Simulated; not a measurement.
Geometry relaxation of GeH$_{4}$ClO$_{2}$F

GeH$_{4}$ClO$_{2}$F, computed with RHF/def2-SVP.

The input holds or restrains some coordinates. It belongs to a series of runs on one base structure; here: pulled along the bonds that form and break, towards end B. Figures and captions count atoms from 1; the log counts them from 0 in places.

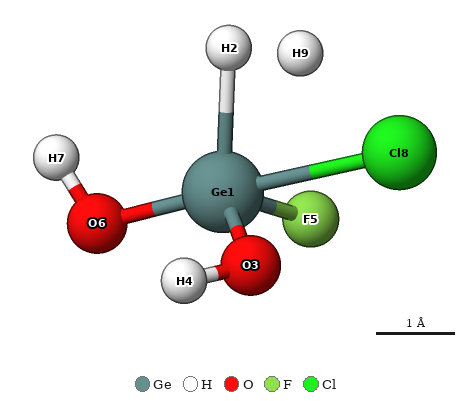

Figure 1. The structure as given in the input (ball-and-stick view, seen at a tilt; atoms are numbered from 1 in the order of the input). Sticks mark near contacts.

### Input file
```yaml
crystal:
  periodic: [false, false, false]
  atoms:
    - { symbol: Ge, position_ang: [0.0, 0.0, 0.0] }
    - { symbol: H, position_ang: [0.0, 0.0, 1.9] }
    - { symbol: O, position_ang: [1.6691, 0.0, -0.5894] }
    - { symbol: H, position_ang: [1.9855, -0.9521, -0.7061] }
    - { symbol: F, position_ang: [-0.7913, 1.3709, -0.5594] }
    - { symbol: O, position_ang: [-0.8337, -1.4443, -0.5894] }
    - { symbol: H, position_ang: [-1.2883, -1.91, 0.183] }
    - { symbol: Cl, position_ang: [1.3216, 1.9931, 0.7946] }
    - { symbol: H, position_ang: [0.5417, 0.817, 1.9424] }
basis:
  gaussian: { orbitals: def2-SVP }
hamiltonian:
  xc: hf
relax:
  f_tol: 0.15
  max_steps: 25
  restrain:
    - { distance: [0, 7], at: 2.22, k: 30.0 }
    - { distance: [8, 1], at: 0.66, k: 30.0 }
    - { distance: [0, 1], at: 2.75, k: 30.0 }
    - { distance: [8, 7], at: 2.57, k: 30.0 }
```

Run on 2 threads of Arm Neoverse V2, 24 GiB of memory available, shared host.

Command:
```bash
dft run input.yaml --threads 2 --pin off --max-ram 3072MiB --backend cpu --events-out ev --progress --plain --runs-dir out
```

### Output
```
The last accepted step is kept in [file] (removed where the run ends without a failure and the disk answers)
Engine: dft, aarch64-unknown-linux-gnu
Functional definition: HF
  exchange = exact_x
  correlation = 0
1149 factors; integrals over basis functions are off by at most 5.2e-4 eV
mean field evaluation 1: about -75796.1799 eV, gradient 5.2e1 eV
mean field evaluation 2: about -75796.2604 eV, gradient 5.2e1 eV
mean field evaluation 4: about -75801.7643 eV, gradient 3.2e0 eV
mean field evaluation 8: about -75801.8043 eV, gradient 1.3e-1 eV
mean field -75801.80447508 eV, -2785.6649341508 hartree, gradient 1.5e-5 eV, S^2 0.000000; 0 other end points of the search recorded, 0 dependent functions left out
the calculation of the forces begins
reference -75801.80447508 eV, -2785.6649341508 hartree; 39, 39 occupied and 73, 73 virtual orbitals, 1149 factors
relax step   1: F+E_penalty+E_count = -75801.80447508 eV  Δ(F+E_penalty+E_count) = +0.000e0 eV  max|allowed force component| = 5.656e0 eV/Å  E_restraint = 22.19417207 eV  max|allowed force component, restraints' pulls added| = 2.497e1 eV/Å  Δτ_max = 0.0000 Å  (39 SCF iters, accepted)
  distance Ge 0 - Cl 7 = 2.5200 Å
  distance H 8 - H 1 = 0.9812 Å
  distance Ge 0 - H 1 = 1.9000 Å
  distance H 8 - Cl 7 = 1.8190 Å
these checks for a lower state are left out or cut short: starts, cluster_reference, orbital_swaps, neighbouring_geometries, increment
1149 factors; integrals over basis functions are off by at most 4.3e-4 eV
mean field evaluation 16: about -75802.2774 eV, gradient 6.0e-1 eV
mean field -75802.27815309 eV, -2785.6823414964 hartree, gradient 6.8e-5 eV, S^2 0.000000; 0 other end points of the search recorded, 0 dependent functions left out
[... from here on the field's lines of each further geometry are left out, up to the last ...]
relax step   2: F+E_penalty+E_count = -75802.27815309 eV  Δ(F+E_penalty+E_count) = -4.737e-1 eV  max|allowed force component| = 4.144e0 eV/Å  E_restraint = 8.80997403 eV  max|allowed force component, restraints' pulls added| = 1.545e1 eV/Å  Δτ_max = 0.1948 Å  (43 SCF iters, accepted)
relax step   3: F+E_penalty+E_count = -75802.89857508 eV  Δ(F+E_penalty+E_count) = -6.204e-1 eV  max|allowed force component| = 3.476e0 eV/Å  E_restraint = 1.71102812 eV  max|allowed force component, restraints' pulls added| = 7.544e0 eV/Å  Δτ_max = 0.1946 Å  (42 SCF iters, accepted)
relax step   4: F+E_penalty+E_count = -75804.44060312 eV  Δ(F+E_penalty+E_count) = -1.542e0 eV  max|allowed force component| = 3.003e0 eV/Å  E_restraint = 0.03532176 eV  max|allowed force component, restraints' pulls added| = 2.710e0 eV/Å  Δτ_max = 0.1941 Å  (41 SCF iters, accepted)
relax step   5: F+E_penalty+E_count = -75805.30323289 eV  Δ(F+E_penalty+E_count) = -8.626e-1 eV  max|allowed force component| = 1.589e0 eV/Å  E_restraint = 0.04536584 eV  max|allowed force component, restraints' pulls added| = 8.949e-1 eV/Å  Δτ_max = 0.1909 Å  (33 SCF iters, accepted)
relax step   6: F+E_penalty+E_count = -75805.66759276 eV  Δ(F+E_penalty+E_count) = -3.644e-1 eV  max|allowed force component| = 1.228e0 eV/Å  E_restraint = 0.06769463 eV  max|allowed force component, restraints' pulls added| = 8.021e-1 eV/Å  Δτ_max = 0.1999 Å  (34 SCF iters, accepted)
relax step   7: F+E_penalty+E_count = -75806.09069794 eV  Δ(F+E_penalty+E_count) = -4.231e-1 eV  max|allowed force component| = 1.471e0 eV/Å  E_restraint = 0.10963208 eV  max|allowed force component, restraints' pulls added| = 2.350e0 eV/Å  Δτ_max = 0.1950 Å  (33 SCF iters, accepted)
relax step   8: F+E_penalty+E_count = -75806.39736554 eV  Δ(F+E_penalty+E_count) = -3.067e-1 eV  max|allowed force component| = 8.914e-1 eV/Å  E_restraint = 0.08647886 eV  max|allowed force component, restraints' pulls added| = 1.534e0 eV/Å  Δτ_max = 0.2000 Å  (34 SCF iters, accepted)
relax step   9: F+E_penalty+E_count = -75806.53805016 eV  Δ(F+E_penalty+E_count) = -1.407e-1 eV  max|allowed force component| = 1.019e0 eV/Å  E_restraint = 0.07135808 eV  max|allowed force component, restraints' pulls added| = 5.816e-1 eV/Å  Δτ_max = 0.2000 Å  (34 SCF iters, accepted)
relax step  10: F+E_penalty+E_count = -75806.52776394 eV  Δ(F+E_penalty+E_count) = +1.029e-2 eV  max|allowed force component| = 2.610e0 eV/Å  E_restraint = 0.07778531 eV  max|allowed force component, restraints' pulls added| = 2.610e0 eV/Å  Δτ_max = 0.1948 Å  (33 SCF iters, rejected (line search))
relax step  11: F+E_penalty+E_count = -75806.58454013 eV  Δ(F+E_penalty+E_count) = -4.649e-2 eV  max|allowed force component| = 1.315e0 eV/Å  E_restraint = 0.06371621 eV  max|allowed force component, restraints' pulls added| = 3.038e-1 eV/Å  Δτ_max = 0.0949 Å  (33 SCF iters, accepted)
relax step  12: F+E_penalty+E_count = -75806.61195627 eV  Δ(F+E_penalty+E_count) = -2.742e-2 eV  max|allowed force component| = 1.343e0 eV/Å  E_restraint = 0.06477607 eV  max|allowed force component, restraints' pulls added| = 1.633e-1 eV/Å  Δτ_max = 0.0996 Å  (34 SCF iters, accepted)
relax step  13: F+E_penalty+E_count = -75806.65229107 eV  Δ(F+E_penalty+E_count) = -4.033e-2 eV  max|allowed force component| = 1.050e0 eV/Å  E_restraint = 0.08785125 eV  max|allowed force component, restraints' pulls added| = 6.407e-1 eV/Å  Δτ_max = 0.1474 Å  (33 SCF iters, accepted)
relax step  14: F+E_penalty+E_count = -75806.69116634 eV  Δ(F+E_penalty+E_count) = -3.888e-2 eV  max|allowed force component| = 1.303e0 eV/Å  E_restraint = 0.07096574 eV  max|allowed force component, restraints' pulls added| = 2.441e-1 eV/Å  Δτ_max = 0.2000 Å  (33 SCF iters, accepted)
relax step  15: F+E_penalty+E_count = -75806.71987617 eV  Δ(F+E_penalty+E_count) = -2.871e-2 eV  max|allowed force component| = 1.461e0 eV/Å  E_restraint = 0.06575530 eV  max|allowed force component, restraints' pulls added| = 1.554e-1 eV/Å  Δτ_max = 0.2000 Å  (34 SCF iters, accepted)
relax step  16: F+E_penalty+E_count = -75806.72380494 eV  Δ(F+E_penalty+E_count) = -3.929e-3 eV  max|allowed force component| = 1.566e0 eV/Å  E_restraint = 0.06049983 eV  max|allowed force component, restraints' pulls added| = 2.039e-1 eV/Å  Δτ_max = 0.2000 Å  (33 SCF iters, accepted)
relax step  17: F+E_penalty+E_count = -75806.72968188 eV  Δ(F+E_penalty+E_count) = -5.877e-3 eV  max|allowed force component| = 1.530e0 eV/Å  E_restraint = 0.06874167 eV  max|allowed force component, restraints' pulls added| = 3.226e-1 eV/Å  Δτ_max = 0.0843 Å  (33 SCF iters, rejected (line search))
the calculation of the forces begins
reference -75806.72715166 eV, -2785.8458391785 hartree; 39, 39 occupied and 73, 73 virtual orbitals, 1150 factors
relax step  18: F+E_penalty+E_count = -75806.72715166 eV  Δ(F+E_penalty+E_count) = -3.347e-3 eV  max|allowed force component| = 1.539e0 eV/Å  E_restraint = 0.06089152 eV  max|allowed force component, restraints' pulls added| = 6.422e-2 eV/Å  Δτ_max = 0.0422 Å  (35 SCF iters, accepted)
```

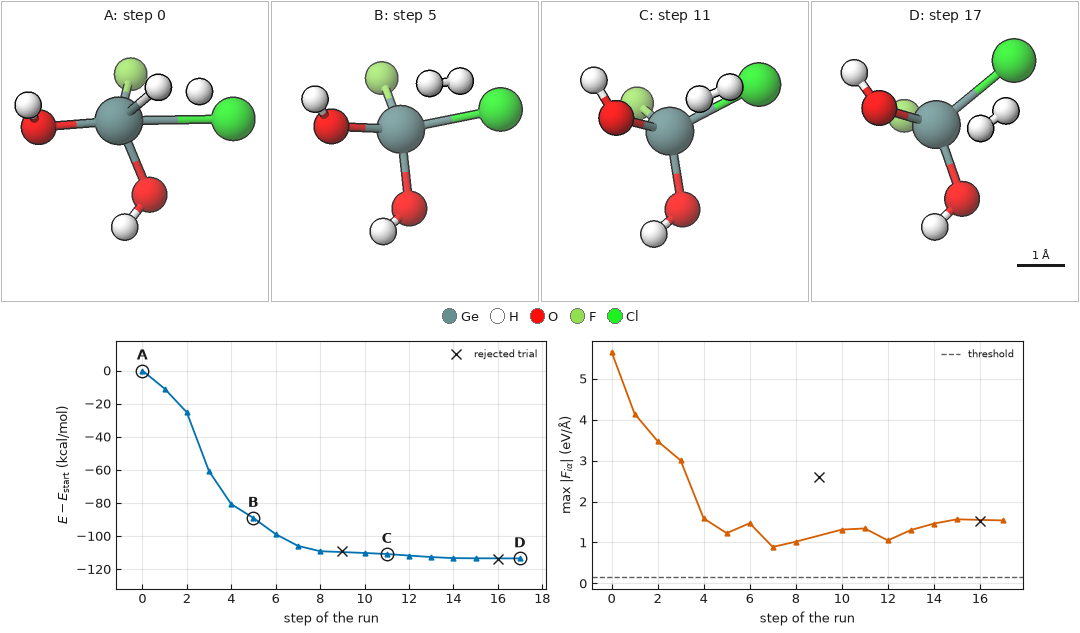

Figure 2. Frames of the restrained relaxation (ball-and-stick view, seen at a tilt) above the curves, on which the letters mark them (the first geometry is step 0 here and step 1 in the log).

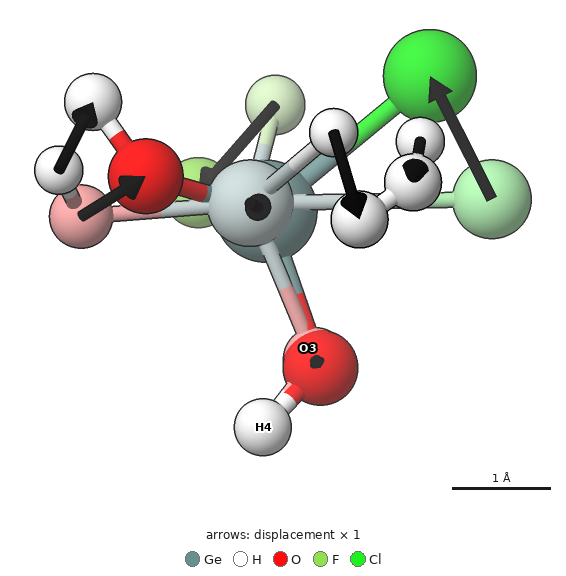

Figure 3. Start (faint) and end (solid) with the displacements as black arrows, at true length (ball-and-stick view, seen at a tilt). The two geometries are laid on each other by the best rigid fit. Over 17 geometry steps the energy falls by 113.5 kcal/mol. The largest force component goes from 5.7 to 1.5 eV/Å. The line search rejected the trial steps at points 9, 16 (counted from 0) and went back. The largest move after the best rigid fit is that of Cl8, 1.42 Å. By element the largest moves are Cl 1.42 Å, F 1.38 Å, H 1.10 Å, O 0.87 Å, Ge 0.50 Å. Distances before and after: Ge1–H2 1.900 → 2.760 Å, Ge1–Cl8 2.520 → 2.183 Å, H2–H9 0.981 → 0.710 Å, O3–H4 1.010 → 0.947 Å. New bonds form: H2–H9 (0.98 → 0.71 Å). Among the angles that change: O6–Ge1–Cl8 176.5° → 114.6°, O3–Ge1–Cl8 67.1° → 110.2°, F5–Ge1–Cl8 72.9° → 104.4°. (Atoms are counted from 1 in the order of the input.)

```
  distance Ge 0 - Cl 7 = 2.1831 Å
  distance H 8 - H 1 = 0.7098 Å
  distance Ge 0 - H 1 = 2.7597 Å
  distance H 8 - Cl 7 = 2.5808 Å
1150 factors; integrals over basis functions are off by at most 4.6e-4 eV
mean field -75806.72715166 eV, -2785.8458391785 hartree, gradient 4.0e-5 eV, S^2 0.000000; 1 other end points of the search recorded, 0 dependent functions left out
the calculation of the forces begins
reference -75806.72715166 eV, -2785.8458391785 hartree; 39, 39 occupied and 73, 73 virtual orbitals, 1150 factors
Total energy: -75806.72715166 eV, -2785.8458391785 hartree
Atom 0 at     0.155549     0.360992    -0.334769 Å, force    -0.128726     1.056835     0.397936 eV/Å
Atom 1 at     0.888677    -0.575563     2.155474 Å, force    -0.001021    -1.538562    -0.150375 eV/Å
Atom 2 at     1.764408    -0.198354    -0.539053 Å, force     0.000594    -0.034397    -0.006320 eV/Å
Atom 3 at     1.878949    -1.124898    -0.696006 Å, force     0.026086    -0.005364    -0.005155 eV/Å
Atom 4 at    -0.466664     0.914122    -1.823841 Å, force     0.009293    -0.021858     0.015185 eV/Å
Atom 5 at    -0.869809    -0.923394     0.186563 Å, force     0.019028     0.002783    -0.000079 eV/Å
Atom 6 at    -1.806464    -0.806535     0.121994 Å, force    -0.013962     0.003094    -0.006527 eV/Å
Atom 7 at     0.129791     2.122691     0.954251 Å, force    -0.093540    -0.648509    -0.826990 eV/Å
Atom 8 at     0.930162     0.105538     2.351089 Å, force     0.182248     1.185977     0.582326 eV/Å
Dipole moment:    -0.209666    -0.482124     0.086836 e Å
```

### Trajectory as extended XYZ (Å, eV, eV/Å), 12 of the 18 frames kept, from step=1 to step=18
```
9
Properties=species:S:1:pos:R:3:forces:R:3 step=1 energy=-75801.80447
Ge    0.0000    0.0000    0.0000    2.5324   1.0230  -0.5418
H     0.0000    0.0000    1.9000   -0.2667  -0.3056  -0.9496
O     1.6691    0.0000   -0.5894   -0.3328  -5.6560  -0.5911
H     1.9855   -0.9521   -0.7061   -0.6648   2.7014  -0.1487
F    -0.7913    1.3709   -0.5594   -1.9361  -0.5428  -0.5908
O    -0.8337   -1.4443   -0.5894   -0.8996  -0.4116   3.7493
H    -1.2883   -1.9100    0.1830    1.0916   1.0530  -2.5715
Cl    1.3216    1.9931    0.7946    0.0102   1.4055   3.3614
H     0.5417    0.8170    1.9424    0.4658   0.7329  -1.7171
9
Properties=species:S:1:pos:R:3:forces:R:3 step=3 energy=-75802.89857
Ge    0.1307    0.1655   -0.2571    0.1082   0.3649   1.1341
H     0.0043    0.0117    2.2595   -2.3216  -3.4755   0.8501
O     1.7273   -0.0819   -0.6537    1.4237  -2.1512  -1.5743
H     1.9938   -0.9696   -0.7231    0.5805  -1.2737  -0.5891
F    -0.8855    1.4022   -0.6209   -2.9213   0.3710  -1.5704
O    -0.8050   -1.3923   -0.5216    1.2537   1.9786   1.4239
H    -1.2708   -1.8832    0.1625    0.4001   0.6992  -0.4980
Cl    1.3345    2.0596    0.5690   -0.5261   0.5037   1.2362
H     0.3754    0.5627    2.1612    2.0028   2.9829  -0.4125
9
Properties=species:S:1:pos:R:3:forces:R:3 step=4 energy=-75804.44060
Ge    0.2013    0.2892   -0.2666    0.2978   0.2439  -0.2078
H    -0.0399   -0.0546    2.4347   -2.0225  -3.0033   0.8823
O     1.7654   -0.1733   -0.7956    0.2004  -0.6473  -0.6333
H     1.9979   -1.0830   -0.7730   -0.0980  -0.5610  -0.3833
F    -1.0063    1.3626   -0.7675   -0.7821  -0.3253  -0.7989
O    -0.7031   -1.2665   -0.4567    0.8736   1.1603   1.2957
H    -1.2200   -1.7827    0.1633    0.3721   0.7822  -0.3145
Cl    1.2786    2.0940    0.5519   -0.6985  -0.3820   0.7016
H     0.3307    0.4889    2.2852    1.8572   2.7324  -0.5417
9
Properties=species:S:1:pos:R:3:forces:R:3 step=6 energy=-75805.66759
Ge    0.2601    0.3799   -0.3436   -0.0755   0.2846  -0.1787
H    -0.0129   -0.2291    2.3599   -0.5876  -1.2279   0.0742
O     1.7800   -0.2158   -0.9093    0.0432   0.3501  -0.4239
H     1.9155   -1.1506   -0.8901   -0.2718  -0.1477  -0.1995
F    -0.9811    1.2849   -1.1218    0.6003  -0.3967  -0.2406
O    -0.5670   -1.1709   -0.2487    0.4883   0.4677   0.8021
H    -1.2017   -1.5469    0.3458    0.0354   0.5385  -0.0644
Cl    1.1150    2.1148    0.7208   -0.6743  -0.7787  -0.0992
H     0.2968    0.4084    2.4626    0.4421   0.9101   0.3299
9
Properties=species:S:1:pos:R:3:forces:R:3 step=7 energy=-75806.09070
Ge    0.2963    0.3828   -0.3793   -0.5167   0.5676   0.2589
H     0.0103   -0.2895    2.2842   -0.0485  -0.1518   0.3885
O     1.7906   -0.2060   -0.9860    0.1999  -0.3469  -0.4280
H     1.8876   -1.1569   -0.9918   -0.1979   0.4970  -0.1316
F    -0.8953    1.2294   -1.2879    0.6450  -0.3877  -0.1087
O    -0.5178   -1.1476   -0.1037    1.4710   0.8540  -0.2426
H    -1.2130   -1.3964    0.4572   -0.9206   0.1390   0.6563
Cl    0.9964    2.1007    0.8213   -0.5395  -0.9371  -0.5294
H     0.2495    0.3580    2.5617   -0.0928  -0.2340   0.1367
9
Properties=species:S:1:pos:R:3:forces:R:3 step=9 energy=-75806.53805
Ge    0.3093    0.3710   -0.3860   -0.2112   0.8981   0.1833
H     0.1268   -0.3736    2.2754   -0.3003  -1.0191  -0.0373
O     1.7989   -0.1845   -1.0336    0.0508  -0.0160  -0.1228
H     1.9029   -1.1270   -1.0438   -0.0032   0.0503  -0.0850
F    -0.7907    1.0629   -1.5061    0.3766  -0.2157   0.1035
O    -0.4744   -1.0783    0.1646    0.3812   0.3007   0.0324
H    -1.3881   -1.1028    0.3933   -0.2365   0.1419   0.0088
Cl    0.7811    2.0870    0.8920   -0.3272  -0.7789  -0.8250
H     0.3387    0.2199    2.6199    0.2699   0.6387   0.7421
9
Properties=species:S:1:pos:R:3:forces:R:3 step=10 energy=-75806.52776 accepted=F
Ge    0.3013    0.3699   -0.3710   -0.1407   1.0473   0.0526
H     0.2293   -0.4259    2.2871   -0.4948  -1.4908  -0.3204
O     1.8064   -0.1806   -0.9911    0.0425  -0.0469   0.0111
H     1.9083   -1.1228   -1.0434    0.0003   0.1149  -0.0305
F    -0.7296    0.9730   -1.6104    0.3430  -0.2526   0.3568
O    -0.5046   -1.0130    0.2987   -2.6105   0.2922  -0.3035
H    -1.5000   -0.9907    0.2799    2.4807  -0.0807   0.0792
Cl    0.6348    2.1120    0.9075   -0.2064  -0.7542  -0.9222
H     0.4587    0.1527    2.6184    0.5858   1.1707   1.0769
9
Properties=species:S:1:pos:R:3:forces:R:3 step=12 energy=-75806.61196
Ge    0.2881    0.3622   -0.3834    0.0268   0.9266   0.2056
H     0.2724   -0.4096    2.2734   -0.3345  -1.3430  -0.2560
O     1.8139   -0.1810   -0.9625   -0.0664  -0.0612   0.0198
H     1.9099   -1.1205   -1.0526    0.0079   0.0867  -0.0337
F    -0.7072    0.9893   -1.6241    0.1633  -0.0983   0.0576
O    -0.5475   -1.0250    0.2279    0.0458   0.1411  -0.0465
H    -1.4870   -0.9953    0.3374   -0.0112   0.0546  -0.0106
Cl    0.6143    2.0825    0.9184   -0.2142  -0.6183  -0.9055
H     0.4477    0.1721    2.6413    0.3824   0.9118   0.9692
9
Properties=species:S:1:pos:R:3:forces:R:3 step=13 energy=-75806.65229
Ge    0.2671    0.3585   -0.3701    0.0962   1.0504   0.0406
H     0.3097   -0.4390    2.2824   -0.3519  -1.0408  -0.0750
O     1.8175   -0.1732   -0.8967   -0.0963  -0.1375   0.0996
H     1.9131   -1.1075   -1.0355    0.0100   0.1410  -0.0036
F    -0.6504    0.9455   -1.6928    0.1307  -0.1106   0.2148
O    -0.6009   -1.0027    0.2503   -0.5325   0.1809  -0.0537
H    -1.5529   -0.9419    0.3018    0.4890  -0.0371  -0.0244
Cl    0.5140    2.1023    0.9211   -0.2049  -0.6790  -0.9260
H     0.5874    0.1326    2.6152    0.4597   0.6328   0.7278
9
Properties=species:S:1:pos:R:3:forces:R:3 step=15 energy=-75806.71988
Ge    0.1908    0.3594   -0.3288    0.0300   0.9115   0.2966
H     0.6868   -0.5579    2.2271   -0.2076  -1.4612  -0.1125
O     1.7978   -0.1945   -0.5934   -0.0987  -0.0189   0.0296
H     1.9090   -1.0843   -0.9006   -0.0239   0.0669   0.0296
F    -0.5066    0.8757   -1.8005    0.0377   0.0008   0.0663
O    -0.8057   -0.9304    0.2384   -0.0387   0.0367  -0.0210
H    -1.7463   -0.8394    0.1774    0.0436   0.0197  -0.0123
Cl    0.2451    2.1361    0.9344   -0.1365  -0.6554  -0.8537
H     0.8337    0.1099    2.4217    0.3943   1.1000   0.5774
9
Properties=species:S:1:pos:R:3:forces:R:3 step=16 energy=-75806.72381
Ge    0.1655    0.3739   -0.3368    0.0532   0.9924   0.3574
H     0.8533   -0.5800    2.1611    0.0067  -1.5658  -0.1631
O     1.7717   -0.1970   -0.5663   -0.0824  -0.1455  -0.0033
H     1.8724   -1.1310   -0.7096   -0.0046   0.2039   0.0286
F    -0.4842    0.9144   -1.8175    0.0105   0.0220  -0.0094
O    -0.8390   -0.9174    0.1971   -0.0859  -0.0925   0.0449
H    -1.7789   -0.8258    0.1400    0.0042   0.0252  -0.0137
Cl    0.1550    2.1370    0.9504   -0.0854  -0.6623  -0.8428
H     0.8888    0.1005    2.3573    0.1837   1.2226   0.6014
9
Properties=species:S:1:pos:R:3:forces:R:3 step=18 energy=-75806.72715
Ge    0.1555    0.3610   -0.3348   -0.1287   1.0568   0.3979
H     0.8887   -0.5756    2.1555   -0.0010  -1.5386  -0.1504
O     1.7644   -0.1984   -0.5391    0.0006  -0.0344  -0.0063
H     1.8789   -1.1249   -0.6960    0.0261  -0.0054  -0.0052
F    -0.4667    0.9141   -1.8238    0.0093  -0.0219   0.0152
O    -0.8698   -0.9234    0.1866    0.0190   0.0028  -0.0001
H    -1.8065   -0.8065    0.1220   -0.0140   0.0031  -0.0065
Cl    0.1298    2.1227    0.9543   -0.0935  -0.6485  -0.8270
H     0.9302    0.1055    2.3511    0.1822   1.1860   0.5823
```

### Summary

```json
{"quantity": "outcome", "value": "converged under the restraints of the input"}
{"quantity": "total energy", "value": "−75806.7272 eV"}
{"quantity": "mean-field energy", "value": "−75806.7272 eV"}
{"quantity": "largest force (length of the vector) at the end, held atoms and coordinates included", "value": "1.546 eV/Å"}
{"quantity": "wall time", "value": "32 s (CPU time 60 s)"}
{"quantity": "peak memory", "value": "0.26 GiB"}
```
